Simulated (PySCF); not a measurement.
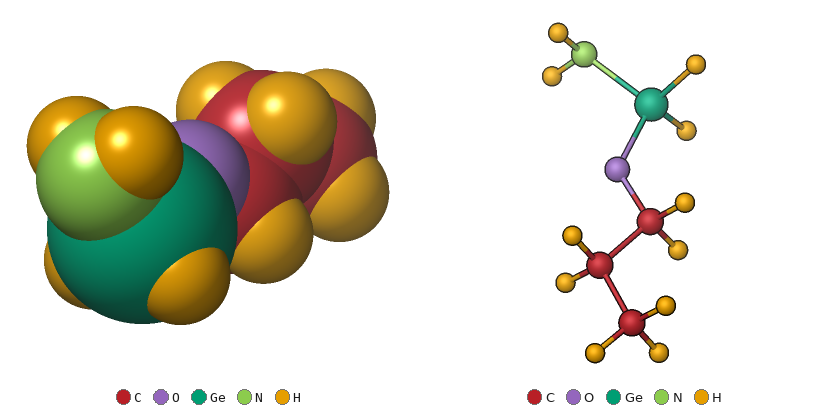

The same structure drawn twice, from different directions.

Computed geometry: GFN2-xTB optimisation. No frequency run is at hand to confirm it as a minimum.

Identify the structure.

Formula C₃H₁₁GeNO. Its SMILES string is `CCC[O][GeH2][NH2]`. This geometry has Cs symmetry. Coordination: 3 C tetrahedral; 1 O bent; 1 Ge tetrahedral; 1 N trigonal pyramidal.

The parts below concern this one geometry. Atoms keep their numbers from picture to picture.

**Shape**

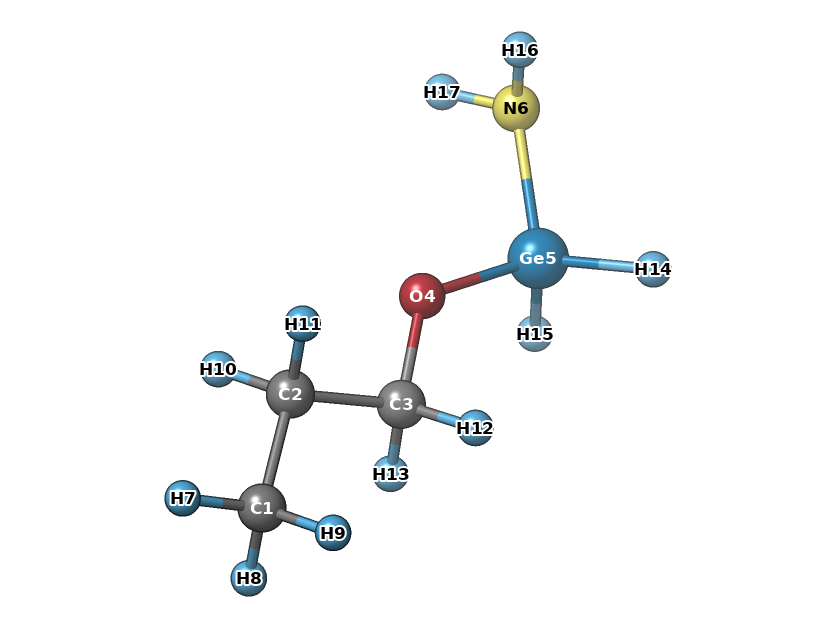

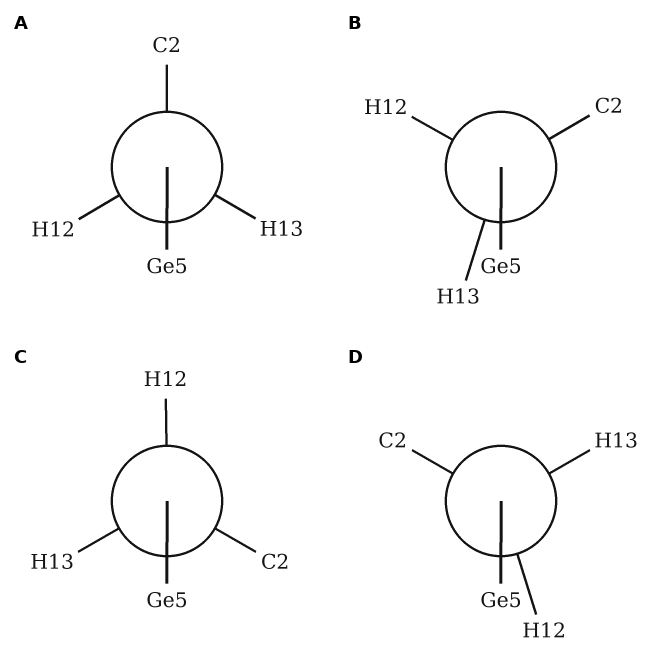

Distant atoms are faded towards the background colour. Bonds that would overlap in a projection are set slightly apart. No frequency run is at hand to confirm it as a minimum.

Which Newman projection shows the view along O4–C3, with O4 in front?

Answer. A. The torsion angle Ge5–O4–C3–C2 is 180°, antiperiplanar (anti).

**Quadrupole coupling**

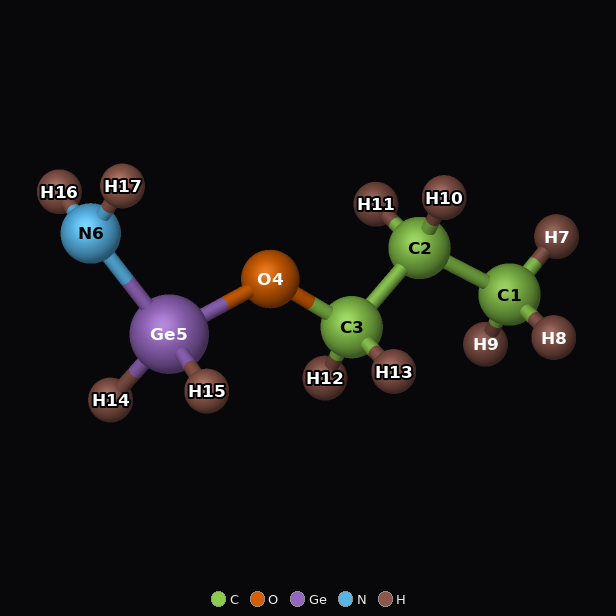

No frequency run is at hand to confirm it as a minimum. Electric field gradients from the ground-state density, B3LYP/pcJ-1 (pcSseg-1 on Ge) (PySCF 2.14.0), non-relativistic apart from any core potentials.

Give the largest field-gradient component, the quadrupole coupling constant and the asymmetry for 17O at O4 (Q = −25.6 mb), 73Ge at Ge5 (Q = −196 mb), 14N at N6 (Q = 20.44 mb), 2H at H7 (Q = 2.86 mb), 2H at H8 (Q = 2.86 mb), 2H at H10 (Q = 2.86 mb), 2H at H12 (Q = 2.86 mb).

```csv
atom,V_zz (a.u.),e²qQ/h (MHz),η
O4,1.756,−10.56,0.59
Ge5,1.120,−51.6,0.63
N6,−0.966,−4.64,0.17
H7,0.306,0.206,0.02
H8,0.304,0.204,0.02
H10,0.294,0.197,0.02
H12,0.279,0.188,0.07
```

**Dipole moment**

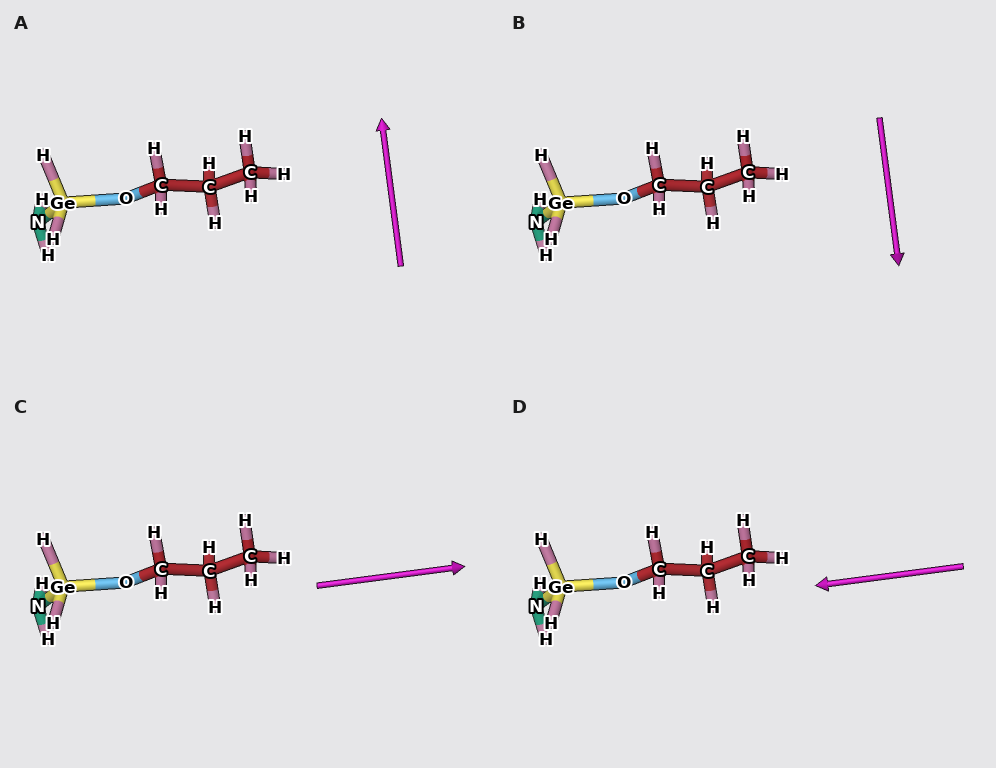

The same molecule four times, each with an arrow. No frequency run is at hand to confirm it as a minimum. Method: B3LYP/pcJ-1 (pcSseg-1 on Ge), gas phase (PySCF 2.14.0).

Which arrow points along the dipole moment, from the negative to the positive end?

Answer. C. The dipole moment is 0.61 D.

**Spin–spin coupling**

No frequency run is at hand to confirm it as a minimum. Method: B3LYP/pcJ-1 (pcSseg-1 on Ge) indirect spin-spin coupling, non-relativistic, gas phase (PySCF 2.14.0). Isotopes: 13C, 1H, 15N, 17O.

Give the spin–spin coupling constants of these pairs, with the number of bonds between them: N6/H17, N6/H16, N6/H15, N6/H14.

```csv
pair,bonds apart,J (Hz)
"N6, H17",1,−72.8
"N6, H16",1,−72.8
"N6, H15",2,−9.5
"N6, H14",2,−9.4
```

The geometry is semi-empirical. Around Ge such bond lengths and angles can be off by a tenth of an ångström or more and by several degrees, and values that hang on the shape move with them.

The PySCF run behind this (17 atoms in its input) needed 2.4 min of wall time on one thread (processor not recorded).
